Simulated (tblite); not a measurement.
**Geometry relaxation of C₆H₁₄OSi (part 1 of 2)**

- system: C₆H₁₄OSi, SMILES [SiH3][C@@H]1CCCCOC1
- method: GFN2-xTB geometry optimisation, gas phase (tblite 0.8.0)

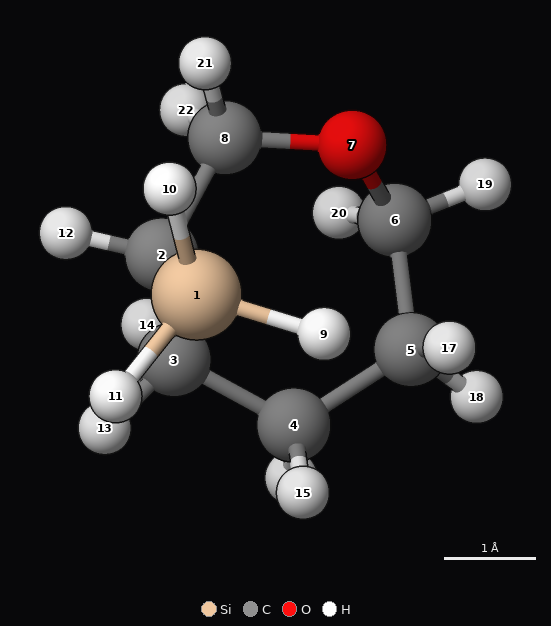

Fig. 1: The structure as given in the input (ball-and-stick view, seen at a tilt; atoms are numbered from 1 in the order of the input). Bond lengths as drawn: C–C 1.51 to 1.55 Å, C–H 1.09 to 1.10 Å, C–O 1.41 to 1.42 Å, C–Si 1.89 Å and H–Si 1.48 to 1.49 Å.

### The input
```
{"job": {"xc": "GFN2-xTB", "basis": "xTB", "kind": "relax"}, "charge": 0, "multiplicity": 1}
Si    -2.234600     0.188500     0.850600
C     -0.985000     0.720000    -0.465800
C     -0.338900    -0.418400    -1.285000
C      0.423300    -1.508500    -0.568900
C      1.372100    -1.110600     0.571600
C      1.923900     0.299900     0.464100
O      0.986000     1.234700     0.980700
C      0.065300     1.739700     0.038300
H     -1.617600    -0.654000     1.905800
H     -2.872500     1.391500     1.466400
H     -3.316400    -0.605200     0.193700
H     -1.601900     1.274700    -1.170000
H     -1.141300    -0.903400    -1.867400
H      0.324200     0.037900    -2.036200
H     -0.284400    -2.249300    -0.162400
H      1.002500    -2.056700    -1.306600
H      0.853000    -1.220000     1.525800
H      2.203400    -1.829800     0.578100
H      2.807700     0.371900     1.122400
H      2.262400     0.567200    -0.538300
H     -0.452100     2.588400     0.516000
H      0.610400     2.160800    -0.813600
```

The first line tells a small driver script what to run in tblite; the rest is the geometry in Å.

Run as:
```bash
OMP_NUM_THREADS=1 python <driver script> task.json out
```

### What the program printed
```
step      E/eV     max force
  0    -701.39471    0.989
  1    -701.44508    0.374
  2    -701.46181    0.251
  3    -701.47576    0.328
  4    -701.48220    0.321
  5    -701.48816    0.176
  6    -701.49158    0.166
  7    -701.49407    0.131
  8    -701.49570    0.116
  9    -701.49735    0.116
 10    -701.49931    0.146
 11    -701.50162    0.123
 12    -701.50426    0.141
 13    -701.50738    0.149
 14    -701.51087    0.213
 15    -701.51414    0.187
 16    -701.51676    0.097
 17    -701.51895    0.102
 18    -701.52111    0.130
 19    -701.52316    0.141
 20    -701.52475    0.080
 21    -701.52593    0.081
 22    -701.52712    0.088
 23    -701.52863    0.126
 24    -701.53032    0.106
 25    -701.53184    0.084
 26    -701.53303    0.068
 27    -701.53395    0.089
 28    -701.53461    0.072
 29    -701.53507    0.045
 30    -701.53541    0.041
 31    -701.53568    0.041
 32    -701.53592    0.035
 33    -701.53592    0.035
 34    -701.53602    0.027
 35    -701.53617    0.024
 36    -701.53623    0.026
 37    -701.53634    0.021
 38    -701.53642    0.020
 39    -701.53651    0.021
 40    -701.53660    0.020
 41    -701.53671    0.025
 42    -701.53683    0.027
 43    -701.53696    0.030
 44    -701.53710    0.028
 45    -701.53726    0.028
 46    -701.53746    0.038
 47    -701.53774    0.044
 48    -701.53808    0.042
 49    -701.53844    0.043
 50    -701.53876    0.040
 51    -701.53904    0.039
 52    -701.53932    0.051
 53    -701.53956    0.042
 54    -701.53974    0.031
 55    -701.53988    0.031
 56    -701.54000    0.028
 57    -701.54012    0.033
 58    -701.54024    0.023
 59    -701.54035    0.020
 60    -701.54044    0.019
 61    -701.54052    0.024
 62    -701.54062    0.027
 63    -701.54072    0.024
 64    -701.54081    0.018
 65    -701.54090    0.020
 66    -701.54101    0.022
 67    -701.54115    0.024
 68    -701.54129    0.023
 69    -701.54141    0.021
 70    -701.54151    0.021
 71    -701.54160    0.018
 72    -701.54171    0.019
 73    -701.54180    0.021
 74    -701.54188    0.018
 75    -701.54194    0.016
 76    -701.54200    0.017
 77    -701.54205    0.016
 78    -701.54210    0.017
 79    -701.54213    0.018
 80    -701.54219    0.015
 81    -701.54224    0.016
 82    -701.54229    0.015
 83    -701.54233    0.010
 84    -701.54235    0.008
 85    -701.54236    0.005
 86    -701.54237    0.005
 87    -701.54238    0.006
 88    -701.54239    0.007
 89    -701.54240    0.007
 90    -701.54241    0.006
 91    -701.54241    0.006
 92    -701.54243    0.008
 93    -701.54244    0.011
 94    -701.54246    0.011
 95    -701.54248    0.009
 96    -701.54249    0.007
 97    -701.54249    0.007
 98    -701.54250    0.007
 99    -701.54251    0.007
100    -701.54252    0.008
101    -701.54253    0.008
102    -701.54254    0.006
103    -701.54255    0.007
104    -701.54256    0.007
105    -701.54256    0.006
106    -701.54257    0.005
107    -701.54257    0.004
108    -701.54258    0.004
```

### Trajectory as extended XYZ (Å, eV, eV/Å), 12 frames, from step=0 to step=108
```
22
Properties=species:S:1:pos:R:3:forces:R:3 step=0 energy=-701.39471
Si   -2.2346    0.1885    0.8506   -0.3670  -0.3750   0.7260
C    -0.9850    0.7200   -0.4658    0.5450  -0.0120  -0.0240
C    -0.3389   -0.4184   -1.2850   -0.4180   0.5550  -0.5540
C     0.4233   -1.5085   -0.5689   -0.1560  -0.8010   0.5590
C     1.3721   -1.1106    0.5716    0.0490  -0.4870  -0.3070
C     1.9239    0.2999    0.4641    0.0280   0.2130   0.8240
O     0.9860    1.2347    0.9807    0.0570   0.2590  -0.2690
C     0.0653    1.7397    0.0383   -0.2920  -0.2260   0.1000
H    -1.6176   -0.6540    1.9058   -0.1690   0.2450  -0.2590
H    -2.8725    1.3915    1.4664    0.2720  -0.3660  -0.2350
H    -3.3164   -0.6052    0.1937    0.3560   0.2190   0.1320
H    -1.6019    1.2747   -1.1700   -0.0180   0.2420  -0.3480
H    -1.1413   -0.9034   -1.8674    0.1640   0.0900   0.1880
H     0.3242    0.0379   -2.0362   -0.0370   0.0590   0.1520
H    -0.2844   -2.2493   -0.1624    0.0250   0.2510  -0.0270
H     1.0025   -2.0567   -1.3066    0.1120   0.0100  -0.3130
H     0.8530   -1.2200    1.5258    0.0770   0.2490   0.0010
H     2.2034   -1.8298    0.5781   -0.0930   0.1740   0.0380
H     2.8077    0.3719    1.1224   -0.2360   0.1040  -0.0340
H     2.2624    0.5672   -0.5383   -0.1920  -0.0270  -0.2050
H    -0.4521    2.5884    0.5160    0.1490  -0.3230   0.1100
H     0.6104    2.1608   -0.8136    0.1440  -0.0550  -0.2550
22
Properties=species:S:1:pos:R:3:forces:R:3 step=9 energy=-701.49735
Si   -2.2104    0.1626    0.8706   -0.0340  -0.0240   0.0390
C    -0.9735    0.7182   -0.4733   -0.1040  -0.0150   0.0500
C    -0.3448   -0.4077   -1.2975    0.0300   0.0110   0.0080
C     0.4094   -1.5261   -0.5658   -0.0330   0.0160  -0.0390
C     1.3619   -1.1181    0.5677   -0.0310   0.0160  -0.0020
C     1.9088    0.3063    0.4878   -0.0260   0.0000  -0.0170
O     0.9900    1.2581    0.9727   -0.0210   0.0230   0.0190
C     0.0653    1.7256    0.0276   -0.0160   0.0140  -0.0160
H    -1.6126   -0.6552    1.9224    0.0290   0.0080  -0.0090
H    -2.8301    1.3623    1.4483    0.0810  -0.0400  -0.0110
H    -3.2737   -0.6008    0.1983    0.0940  -0.0210   0.0170
H    -1.5761    1.2955   -1.1900   -0.0100  -0.0020   0.0080
H    -1.1421   -0.8909   -1.8698    0.0250   0.0220  -0.0330
H     0.3317    0.0562   -2.0211    0.0550  -0.0010  -0.0640
H    -0.3131   -2.2363   -0.1618   -0.0610  -0.0010   0.0370
H     0.9798   -2.0562   -1.3339    0.0110  -0.0270   0.0250
H     0.8537   -1.1939    1.5302   -0.0320  -0.0180  -0.0030
H     2.2054   -1.8111    0.5853   -0.0130  -0.0170   0.0080
H     2.7773    0.3936    1.1486    0.0150  -0.0120  -0.0210
H     2.2192    0.5553   -0.5370    0.0240   0.0030   0.0350
H    -0.4445    2.5495    0.5349   -0.0080   0.0360  -0.0550
H     0.6078    2.1322   -0.8450    0.0260   0.0310   0.0240
22
Properties=species:S:1:pos:R:3:forces:R:3 step=19 energy=-701.52316
Si   -2.1327    0.1185    0.8901   -0.0200   0.0280  -0.0270
C    -0.9631    0.7228   -0.4939   -0.1230  -0.0320   0.0600
C    -0.3262   -0.3882   -1.3319    0.0190   0.0360   0.0320
C     0.3680   -1.5212   -0.5675   -0.0270   0.0580  -0.0350
C     1.3139   -1.1124    0.5730   -0.0070   0.0400   0.0040
C     1.8706    0.3119    0.5054    0.0040  -0.0160  -0.0410
O     0.9607    1.2801    0.9779   -0.0130  -0.0200  -0.0440
C     0.0593    1.7452    0.0065   -0.0240  -0.0250  -0.0390
H    -1.5292   -0.6758    1.9565    0.0570   0.0040  -0.0300
H    -2.7187    1.3319    1.4682   -0.0490  -0.0610   0.0080
H    -3.1575   -0.6922    0.2137    0.0230   0.0280   0.0760
H    -1.6105    1.2913   -1.1794    0.0710  -0.0240  -0.0060
H    -1.1102   -0.8454   -1.9432    0.0340   0.0020   0.0030
H     0.3864    0.0705   -2.0231    0.0560   0.0090  -0.0480
H    -0.3994   -2.1770   -0.1529   -0.0170  -0.0310   0.0040
H     0.9314   -2.1031   -1.3025   -0.0320  -0.0020   0.0040
H     0.7960   -1.1933    1.5290   -0.0010  -0.0030   0.0210
H     2.1558   -1.8069    0.5961    0.0020  -0.0040   0.0130
H     2.7402    0.3854    1.1670   -0.0290  -0.0030   0.0280
H     2.1965    0.5606   -0.5147    0.0130  -0.0130   0.0200
H    -0.4666    2.5791    0.4818    0.0410  -0.0120  -0.0070
H     0.6247    2.1378   -0.8570    0.0200   0.0400   0.0020
22
Properties=species:S:1:pos:R:3:forces:R:3 step=29 energy=-701.53507
Si   -2.0989    0.1101    0.8995    0.0010   0.0040  -0.0330
C    -0.9680    0.7324   -0.5118   -0.0230  -0.0170   0.0080
C    -0.3111   -0.3722   -1.3461   -0.0130   0.0120   0.0100
C     0.3433   -1.5159   -0.5664   -0.0060   0.0230  -0.0060
C     1.2903   -1.1141    0.5765    0.0020   0.0090  -0.0080
C     1.8552    0.3065    0.5097    0.0100  -0.0050   0.0140
O     0.9447    1.2833    0.9633    0.0060   0.0100  -0.0380
C     0.0555    1.7570   -0.0152   -0.0300  -0.0250  -0.0200
H    -1.4289   -0.6700    1.9374    0.0160   0.0410  -0.0090
H    -2.7357    1.2835    1.5015    0.0090  -0.0030  -0.0010
H    -3.1245   -0.7353    0.2770   -0.0010  -0.0140  -0.0060
H    -1.6169    1.2896   -1.2021    0.0150   0.0080   0.0250
H    -1.0745   -0.8219   -1.9880   -0.0010   0.0150   0.0070
H     0.4287    0.0844   -2.0133    0.0000   0.0000   0.0220
H    -0.4473   -2.1464   -0.1523    0.0160  -0.0030  -0.0050
H     0.8940   -2.1215   -1.2916   -0.0060  -0.0020   0.0180
H     0.7728   -1.1882    1.5340    0.0060  -0.0220  -0.0130
H     2.1290   -1.8127    0.6047   -0.0040   0.0020  -0.0050
H     2.7039    0.3771    1.1973    0.0220  -0.0070   0.0100
H     2.2120    0.5477   -0.5016   -0.0160  -0.0010   0.0250
H    -0.4629    2.5948    0.4608    0.0040  -0.0110  -0.0130
H     0.6289    2.1513   -0.8741   -0.0060  -0.0130   0.0180
22
Properties=species:S:1:pos:R:3:forces:R:3 step=39 energy=-701.53651
Si   -2.1007    0.1092    0.8958    0.0000  -0.0040   0.0180
C    -0.9714    0.7316   -0.5123    0.0070   0.0060  -0.0070
C    -0.3119   -0.3694   -1.3462   -0.0080  -0.0080  -0.0030
C     0.3398   -1.5135   -0.5660    0.0050  -0.0040   0.0000
C     1.2887   -1.1143    0.5764    0.0040  -0.0110  -0.0040
C     1.8548    0.3055    0.5134   -0.0020  -0.0010   0.0080
O     0.9444    1.2843    0.9613   -0.0060   0.0020   0.0020
C     0.0540    1.7533   -0.0179   -0.0070   0.0110   0.0040
H    -1.4114   -0.6515    1.9345    0.0000   0.0150   0.0020
H    -2.7368    1.2812    1.5016   -0.0080  -0.0040  -0.0150
H    -3.1211   -0.7478    0.2793    0.0110   0.0000   0.0060
H    -1.6184    1.2932   -1.1994   -0.0020   0.0050  -0.0100
H    -1.0726   -0.8165   -1.9921   -0.0050  -0.0030  -0.0110
H     0.4321    0.0894   -2.0074   -0.0090  -0.0080   0.0130
H    -0.4494   -2.1452   -0.1509    0.0020   0.0120  -0.0090
H     0.8897   -2.1213   -1.2896   -0.0010   0.0000  -0.0010
H     0.7729   -1.1962    1.5341    0.0090  -0.0020  -0.0070
H     2.1276   -1.8126    0.5996    0.0060  -0.0030  -0.0040
H     2.7021    0.3747    1.2034    0.0060  -0.0030   0.0050
H     2.2135    0.5469   -0.4966    0.0050  -0.0050   0.0030
H    -0.4631    2.5922    0.4556   -0.0070   0.0180   0.0070
H     0.6267    2.1462   -0.8775    0.0010  -0.0130   0.0040
```

Time and hardware: the GFN2-xTB geometry optimisation behind this (22 atoms in its input) took 0.67 s of wall time on one thread of Arm Neoverse V2. The host was shared, so the time is rough.
